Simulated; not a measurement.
# From LDA to G0W0: WS2 (2H monolayer), part 2 of 2

Aim: the quasiparticle gap of WS2 (2H monolayer), starting from LDA.

LDA, then G0W0 on it, plane waves, PAW. Known limits of the many-body steps: not at the basis limit; coarse mesh for a sheet; no spin-orbit coupling.

So far. Step 3 (Bands along the symmetry lines): The gap is direct, at (0.333, 0.333, 0.000).

**4. The quasiparticle correction**

G0W0 replaces the xc potential by the self-energy, built once from these orbitals. Only a window of levels is corrected, while the sums run over the empty bands that the input names. This step takes PAW set soft_1 files.

This step: G0W0 on LDA, plane waves, PAW; PAW set soft_1.

input.yaml

```yaml
crystal:
  lattice:
    - [3.1256831857, 0.0, 0.0]
    - [-1.5628415929, 2.706921043, 0.0]
    - [0.0, 0.0, 29.4]
  atoms:
    - { symbol: W, position: [0.3333333333, 0.6666666667, 0.5] }
    - { symbol: S, position: [0.6666666667, 0.3333333333, 0.5530747806] }
    - { symbol: S, position: [0.6666666667, 0.3333333333, 0.4469252194] }
  periodic: [true, true, false]
kpoints:
  mp_grid: { grid: [9, 9, 1] }
hamiltonian:
  xc: lda
  pseudopotentials: { kind: paw, paw: { folder: soft_1 }, xc_functional: pbe }
scf:
  occupations: { method: fixed }
  convergence: { dr2_threshold: 1.0e-10 }
gw:
  n_empty_bands: 366
  ecut_chi: 75.0
  qp_bands: [v2, c2]
  qp_kpoints: band_edges
  screening: { model: contour_deformation }
```

Launch:

```bash
> dft run input.yaml --threads 2 --pin off --max-ram 92160MiB --backend cuda --events-out ev --progress --plain --runs-dir out --devices 1 --max-vram 13GiB
```

Numbers of over 12 decimals in the logs are rounded to 6 here.

Log:

```text
GPUs: using 1 of 1 available (devices: 1).
[...]
GPU FFT provider: cuFFT
GPU libraries: cuBLAS 13.8.2, cuFFT 12.4.0, cuSOLVER 12.3.4
Crystal: 3 atoms, lattice volume = 248.753 Å³
Basis set: ecut = 420 eV, 4815 PW (Γ)
Bands: 17, of which v1, the nominal top of the filled ones, is band 13 counted from 1 (12 counted from 0)
Symmetry: 12 space group operations
[...]
k-points: 12 of 81 (time reversal used)
[...]
GPU buffer pool allocated for 115200 grid points (all kernels)
[...]
SCF iter   1: F=—  HF=-11872.891719 eV  |F-HF|=—  |Δ(HF+E_count)|=         —  Δρ=2.04e-2  dr2=1.31e0  ethr=3.10e-3  ⟨swp⟩=7.1  Hψ=1496  notcnv=0  defer=19
[...]
SCF iter  11: F=-11872.420381 eV  HF=-11872.420381 eV  |F-HF|=2.00e-11  |Δ(HF+E_count)|=  5.17e-10  Δρ=1.39e-7  dr2=6.69e-11  ethr=1.00e-12  ⟨swp⟩=13.4  Hψ=1867  notcnv=0
SCF 1 converged in 11 iterations: F = -11872.420381 eV  dr2 = 6.69e-11
[...]
the band table was solved once the SCF had ended and its energy, with any forces and stress, was formed, with the checks that follow a solve (1938 applications of the Hamiltonian). They found nothing against the state; the energy, forces and stress were not computed again (output.eigenvalues in the input reference)
[...]
NSCF: frozen V_eff on 12 k-points
G₀W₀ screening: q 1/12
[... further progress lines ...]
[...]
SCF converged after 11 iterations
Free energy (F): -11872.420381 eV
[...]
Internal energy: -11872.420381 eV  (E = F + TS)
E sigma→0 (E₀):  -11872.420381 eV
Fermi energy:    -5.944872 eV
[...]
--- Band table (eV; the first three rows and the last of 12) ---
  k-point 0: bands = [... 9 lower, -8.1459, -7.5043, -7.5043, -6.0993, -2.8920, -2.8920, -2.6974, -2.6974]
  k-point 1: bands = [... 9 lower, -8.5999, -7.8300, -7.2641, -6.1881, -3.2208, -3.0494, -2.8896, -2.5074]
  k-point 2: bands = [... 9 lower, -8.4790, -8.0435, -7.4653, -6.6931, -3.6480, -3.2029, -2.8096, -1.7778]
  k-point 11: bands = [... 9 lower, -9.8086, -9.2478, -8.3241, -5.9449, -3.9583, -2.6471, -1.7030, -0.0555]
--- G₀W₀: contour deformation, 6 samples at zero and on the imaginary axis and 2 off it, 81 q-points, 366 empty bands' worth ---
  eigenvalues of the whole cell's RPA ε∞ on this k-mesh (on a slab, of 1 + 4πα/V) = 1.1683, 3.6445, 3.6445; static W/v taken at q = 0 is 0.488938
  gw.qp_kpoints: band_edges: 10 of 12 stored k-points solved, in 1 pass; an edge of the gap read off the rows below is read off those points alone
    valence top: of the k-points left out ik 8 came nearest to being solved in a further pass, in band 13 (counted from 1, as in the quasiparticle table): it holds the edge there only if its correction is more favourable than any solved in that band by at least 0.555 eV; those differ by 0.234 eV
    conduction bottom: of the k-points left out ik 7 came nearest to being solved in a further pass, in band 14 (counted from 1, as in the quasiparticle table): it holds the edge there only if its correction is more favourable than any solved in that band by at least 0.482 eV; those differ by 0.207 eV
    ik  band        ε_KS         Σx   Σc(E_QP)       V_xc       Z   E_QP_lin       E_QP  E_QP is
     0    12     -7.5043   -20.3872     1.5822   -18.7701  0.7404    -7.5392    -7.5392  root
     0    13     -6.0993   -18.1248     0.8134   -17.2545  0.7443    -6.1563    -6.1562  root
     0    14     -2.8920   -13.6840    -3.9858   -18.5972  0.7439    -1.9419    -1.9646  root
     0    15     -2.8920   -13.6840    -3.9858   -18.5972  0.7439    -1.9419    -1.9646  root
     1    12     -7.2641   -18.8338     1.9783   -16.5951  0.7409    -7.5260    -7.5245  root
     1    13     -6.1881   -18.5380     0.8757   -17.6200  0.7429    -6.2304    -6.2303  root
     1    14     -3.2208   -13.1006    -3.7215   -17.6408  0.7413    -2.3840    -2.4021  root
     1    15     -3.0494   -13.6270    -4.0217   -18.5933  0.7497    -2.0822    -2.1050  root
     2    12     -7.4653   -18.3016     2.2904   -15.6447  0.7346    -7.8350    -7.8317  root
     2    13     -6.6931   -19.0386     1.1147   -17.8930  0.7377    -6.7240    -6.7240  root
     2    14     -3.6480   -12.6702    -3.6491   -17.1208  0.7494    -2.8307    -2.8465  root
     2    15     -3.2029   -14.4366    -3.8275   -19.1408  0.7370    -2.3051    -2.3262  root
     3    12     -7.4395   -19.6961     2.0081   -17.5210  0.7361    -7.6072    -7.6065  root
     3    13     -7.2237   -18.6842     1.3595   -17.2528  0.7339    -7.2957    -7.2956  root
     3    14     -3.3127   -13.4225    -3.9625   -18.2407  0.7429    -2.4368    -2.4571  root
     3    15     -3.2234   -15.4131    -4.0809   -20.4363  0.7369    -2.2562    -2.2812  root
     4    12     -7.1078   -19.1975     1.9835   -16.9998  0.7403    -7.3230    -7.3220  root
     4    13     -6.9686   -18.2612     1.4377   -16.6512  0.7425    -7.1416    -7.1409  root
     4    14     -2.9419   -16.5897    -4.4537   -22.0497  0.7309    -1.9030    -1.9356  root
     4    15     -2.6520   -14.5202    -4.4593   -19.8834  0.7282    -1.7174    -1.7481  root
     5    12     -7.1157   -18.6463     2.1216   -16.2075  0.7409    -7.4351    -7.4329  root
     5    13     -6.4802   -19.0883     1.0278   -18.0361  0.7395    -6.5046    -6.5046  root
     5    14     -3.6612   -12.7790    -3.5754   -17.1540  0.7485    -2.8461    -2.8616  root
     5    15     -3.1514   -13.9808    -3.8567   -18.7009  0.7381    -2.2674    -2.2880  root
     6    12     -7.3660   -18.8151     2.2999   -16.1771  0.7348    -7.7069    -7.7041  root
     6    13     -6.8874   -19.5197     1.2576   -18.2437  0.7357    -6.9059    -6.9059  root
     6    14     -3.8342   -13.1352    -3.5999   -17.5599  0.7507    -2.9936    -3.0095  root
     6    15     -3.0356   -14.6941    -4.1711   -19.7778  0.7352    -2.0976    -2.1230  root
     9    12     -7.5884   -19.1551     2.4401   -16.3771  0.7294    -7.9292    -7.9263  root
     9    13     -6.7259   -19.3848     1.1311   -18.2508  0.7381    -6.7288    -6.7288  root
     9    14     -3.6114   -13.4086    -3.6233   -17.8497  0.7494    -2.7775    -2.7937  root
     9    15     -2.5890   -16.2971    -4.6956   -21.9852  0.7228    -1.5577    -1.5965  root
    10    12     -8.0648   -19.5007     2.6284   -16.5433  0.7184    -8.3971    -8.3937  root
    10    13     -6.3353   -18.8724     0.7581   -18.1323  0.7448    -6.3172    -6.3172  root
    10    14     -3.4330   -15.7312    -3.7983   -20.4377  0.7414    -2.5036    -2.5249  root
    10    15     -2.4168   -12.3328    -4.3214   -17.5932  0.7441    -1.4514    -1.4779  root
    11    12     -8.3241   -19.9656     2.7494   -16.9072  0.7093    -8.6362    -8.6330  root
    11    13     -5.9449   -18.8980     0.4317   -18.5275  0.7480    -5.8837    -5.8836  root
    11    14     -3.9583   -15.8565    -3.5446   -20.3254  0.7495    -3.0155    -3.0341  root
    11    15     -2.6471   -11.9680    -4.2344   -17.1294  0.7480    -1.6959    -1.7201  root
```

The job ended after 42 s (1 × NVIDIA H100 80GB HBM3 (shared by 6 runs) with 2 threads of AMD EPYC 7R13 (Zen 3), shared host; peak memory 1.7 GiB; 61 s of CPU time).

Numbers from this step:

```
bands summed                                 : 379
plane waves in the screening matrix          : 353
q-points in the mesh                         : 81
G0W0 gap on the mesh                         : 2.850 eV
k of the valence top                         : 0.3333, 0.3333, 0
k of the conduction bottom                   : 0.3333, 0.3333, 0
starting gap on the mesh                     : 1.987 eV
Z at the valence top                         : 0.7480
Z at the conduction bottom                   : 0.7495
least direct G0W0 gap on the computed points : 2.850 eV
```

The gap on the mesh goes from 1.99 eV to 2.85 eV, a correction of +0.86 eV. Between the two edge states, bare exchange in place of the xc potential would open the gap by 4.84 eV, and correlation takes back 3.98 eV.

Limits: finite bands, cutoff and mesh; coarse mesh for a sheet; no spin-orbit coupling. v1 is the top filled band, c1 the lowest empty one. The levels before and after the correction (eV, zero at the valence-band top of each column):

```tsv
	conduction bottom	valence top
Kohn-Sham	1.99	0.00
G0W0	2.85	0.00
```

```tsv
	level	occupation	energy (eV)
Kohn-Sham	(0.333 0.333 0) v2	2	-2.379
Kohn-Sham	(0.333 0.333 0) v1	2	0.000
Kohn-Sham	(0.333 0.333 0) c1	0	1.987
Kohn-Sham	(0.333 0.333 0) c2	0	3.298
G0W0	(0.333 0.333 0) v2	2	-2.749
G0W0	(0.333 0.333 0) v1	2	0.000
G0W0	(0.333 0.333 0) c1	0	2.850
G0W0	(0.333 0.333 0) c2	0	4.164
```

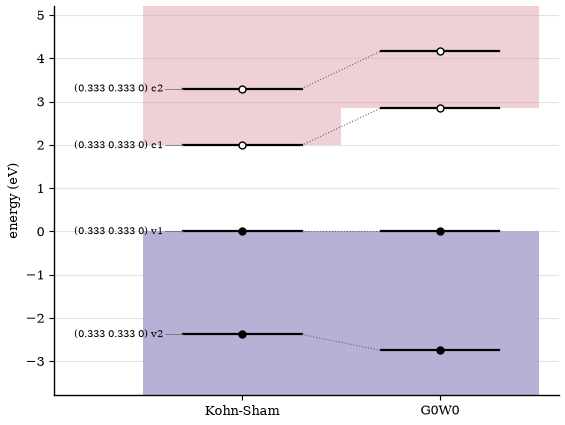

Levels before and after the correction. Shaded: valence and conduction bands. Filled marks are occupied levels, open marks empty ones.

The parts of the quasiparticle energy at the two band edges (eV; QP = start + Σx + Σc − Vxc):

```tsv
run	edge	start	Σx	Σc	Vxc	Z	QP
G0W0	valence top	-5.94	-18.90	0.43	-18.53	0.75	-5.88
G0W0	conduction bottom	-3.96	-15.86	-3.54	-20.33	0.75	-3.03
```

**5. Spin-orbit coupling**

The many-body steps leave out spin-orbit coupling, so its effect is taken from a two-component run, with twice the bands.

This step: DFT, LDA with spin-orbit coupling, plane waves, PAW; PAW set soft_1.

input.yaml

```yaml
crystal:
  lattice:
    - [3.1256831857, 0.0, 0.0]
    - [-1.5628415929, 2.706921043, 0.0]
    - [0.0, 0.0, 29.4]
  atoms:
    - { symbol: W, position: [0.3333333333, 0.6666666667, 0.5] }
    - { symbol: S, position: [0.6666666667, 0.3333333333, 0.5530747806] }
    - { symbol: S, position: [0.6666666667, 0.3333333333, 0.4469252194] }
  periodic: [true, true, false]
kpoints:
  mp_grid: { grid: [9, 9, 1] }
  band_path:
    path: [[0.0, 0.0, 0.0], [0.5, 0.0, 0.0], [0.3333333333, 0.3333333333, 0.0]]
    npoints: 1
hamiltonian:
  xc: lda
  pseudopotentials: { kind: paw_fr, paw: { folder: soft_1 }, xc_functional: pbe }
scf:
  occupations: { method: fixed }
  n_extra_bands: 10
magnetization:
  noncollinear: true
  spin_orbit: true
output:
  eigenvalues: true
  forces: true
  stress: true
  write_density: true
  write_potential: true
  elf: true
  volumetric_format: npy
```

Log:

```text
[...]
GPUs: using 1 of 1 available (devices: 1).
[...]
non-collinear run that drives no moment, with spin-orbit: no starting moment large enough to seed its density (crystal.atoms[].spin), no starting occupations that ask for one, no magnetisation constraint and no magnetic field, so the semilocal B_xc is pinned to zero
[...]
GPU FFT provider: cuFFT
GPU libraries: cuBLAS 13.8.2, cuFFT 12.4.0, cuSOLVER 12.3.4
Crystal: 3 atoms, lattice volume = 248.753 Å³
Basis set: ecut = 420 eV, 4815 PW (Γ)
Bands: 36, of which v1, the nominal top of the filled ones, is band 26 counted from 1 (25 counted from 0)
Symmetry: 12 space group operations + 12 with time reversal
[...]
k-points: 12 of 81 (time reversal used)
Projection manifold: j_resolved (fully-relativistic pseudo-atomic orbitals)
[...]
GPU buffer pool allocated for 115200 grid points (all kernels)
[...]
SCF iter   1: F=—  HF=-11896.562473 eV  |F-HF|=—  |Δ(HF+E_count)|=         —  Δρ=2.09e-2  dr2=1.35e0  dr2_m=0.00e0 (ungated)  ethr=3.10e-3  |M|=0.00e0 ∫|m|=0.00e0 μB  |m|>n=0.0e0 m-floor=0.0e0 τ_xc=0.0e0  β_m=0.30  ⟨swp⟩=7.8  Hψ=2878  notcnv=0  defer=62
[...]
SCF iter  10: F=-11896.067912 eV  HF=-11896.067912 eV  |F-HF|=1.75e-8  |Δ(HF+E_count)|=   3.58e-8  Δρ=1.73e-6  dr2=1.99e-8  dr2_m=0.00e0 (ungated)  ethr=3.85e-10  |M|=0.00e0 ∫|m|=0.00e0 μB  |m|>n=0.0e0 m-floor=0.0e0 τ_xc=0.0e0  ⟨swp⟩=41.2  Hψ=7079  notcnv=0
SCF 1 converged in 10 iterations: F = -11896.067912 eV  dr2 = 1.99e-8
[...]
SCF converged after 10 iterations
Magnetization: |M| = 0.0000 μB,  M = (+0.0000, +0.0000, +0.0000) μB
Absolute magnetization: 0.0000 μB (∫|m|)
  site 0: m = (+0.0000, +0.0000, +0.0000) μB, |m| = 0.0000 μB  (R = 0.98 Å)
  site 1: m = (+0.0000, +0.0000, +0.0000) μB, |m| = 0.0000 μB  (R = 0.98 Å)
  site 2: m = (+0.0000, +0.0000, +0.0000) μB, |m| = 0.0000 μB  (R = 0.98 Å)
Free energy (F): -11896.067912 eV
[...]
Internal energy: -11896.067912 eV  (E = F + TS)
E sigma→0 (E₀):  -11896.067912 eV
Fermi energy:    -5.727494 eV
[...]
--- Forces (eV/Å), atoms counted from 1 ---
  atom   1  W      0.00000000     0.00000000     0.00000000
  atom   2  S      0.00000000    -0.00000000     0.00412597
  atom   3  S      0.00000000     0.00000000    -0.00412597
  max |Σ_I F_I| component: 9.71e-17 eV/Å
--- 2D stress c σ (N/m, compression-positive) ---
       -0.036786       0.000000       0.000000
       -0.000000      -0.036786       0.000000
        0.000000       0.000000       0.000000
  P = ½ c Tr σ = -0.0368 N/m
--- Band table (eV; the first three rows and the last of 12) ---
  k-point 0: bands = [... 22 lower, -7.3896, -7.3896, -6.0647, -6.0647, -2.9703, -2.9703, -2.9025, -2.9025, ... 6 higher]
  k-point 1: bands = [... 22 lower, -7.2645, -7.2645, -6.1608, -6.1608, -3.2856, -3.2856, -3.0078, -3.0078, ... 6 higher]
  k-point 2: bands = [... 22 lower, -7.4645, -7.4645, -6.6696, -6.6696, -3.6930, -3.6930, -3.1714, -3.1714, ... 6 higher]
  k-point 11: bands = [... 22 lower, -8.3632, -8.2936, -6.1446, -5.7275, -3.9997, -3.9613, -2.6588, -2.6116, ... 6 higher]
```

Elapsed: 7.3 s, on 1 × NVIDIA H100 80GB HBM3 (shared by 6 runs) with 2 threads; peak memory 1 GiB.

This step gave:

* gap: 1.728 eV
* valence top at: K
* conduction bottom at: K
* least direct gap: 1.728 eV
* cell height: 29.40 Å
* thickness between outer atoms: 3.121 Å
* ionisation potential (top face): 5.727 eV
* electron affinity (top face): 4.000 eV

The gap stands −0.26 eV against LDA.

With spin-orbit coupling the LDA gap goes from 1.987 eV to 1.728 eV, a change of −0.259 eV, read at the same corners and edge points and on the mesh. Added to the G0W0 gap, 2.850 eV, it gives 2.591 eV.

**6. Results**

```
LDA gap                    : 1.99 eV, direct
G0W0 gap on the mesh       : 2.85 eV, from k = (0.333, 0.333, 0.000) to k = (0.333, 0.333, 0.000)
with the spin-orbit change : 2.59 eV
GW settings                : 9×9×1 mesh, 366 empty bands, screening to 75 eV, PAW set soft_1 files
known limits               : not at the basis limit; coarse mesh for a sheet
```

The correction moves the gap on the mesh from 1.99 eV to 2.85 eV (+0.86 eV): the valence edge shifts by +0.06 eV and the conduction edge by +0.92 eV on the run's own scale; in a sheet such absolute shifts are far from their band limit. Z is 0.75 and 0.75 at the edges, as usual for well-defined quasiparticles. The GW step took 42 s, about 4.8 times the 8.8 s of the LDA step. Bands and cutoff are finite, so the gap is not at the basis limit. The miss can reach some tenths of an eV and take either sign; the mesh is an error of its own. Against experiment, by G0W0@LDA with the spin-orbit change: the direct gap of 2.59 eV lies +0.35 eV from the measured 2.238 ± 0.003 eV (electronic, 4 K, encapsulated, 2019); the gap of 2.59 eV lies +0.45 eV from the measured 2.14 eV (transport, 240 K, 2014); the direct gap of 2.59 eV lies −0.14 eV from the measured 2.73 eV (electronic, 2014); the direct gap of 2.59 eV lies +0.54 eV from the measured 2.051 eV (exciton, 0 K, encapsulated, 2019); the direct gap of 2.59 eV lies +0.56 eV from the measured 2.026 eV (exciton, 300 K, on SiO2/Si, 2024). An exciton line or allowed optical edge lies below the quasiparticle gap by the binding energy; a forbidden edge can push the onset above it. The computed sheet is free-standing; a substrate or cover screens it further and lowers both gap and binding, while the exciton line moves little. The calculation has static nuclei and no excitons; a measured gap holds zero-point and thermal motion, which mostly lowers it. The mesh in the plane is coarse for a sheet; gap and any exciton binding can still move on denser ones.

[Paths, hosts, dates, memory and timing lines, banners, echoed tables and standing remarks are left out of the program output.]

[Logs are printed without paths, hosts, clocks, repeated set-up lines and the standing remarks that a program may print on its own settings, such as how far it seeks lower states.]

[Runs of the session that timed out or met a known fault of the program may be left out.]

[Cells called generated may have been cut or substituted from an entry of the Crystallography Open Database or the Materials Project.]

[Hosts, paths, dates, database ids (printed as entryN), source tags and the programs' standing remarks are cut or masked in the printed files.]
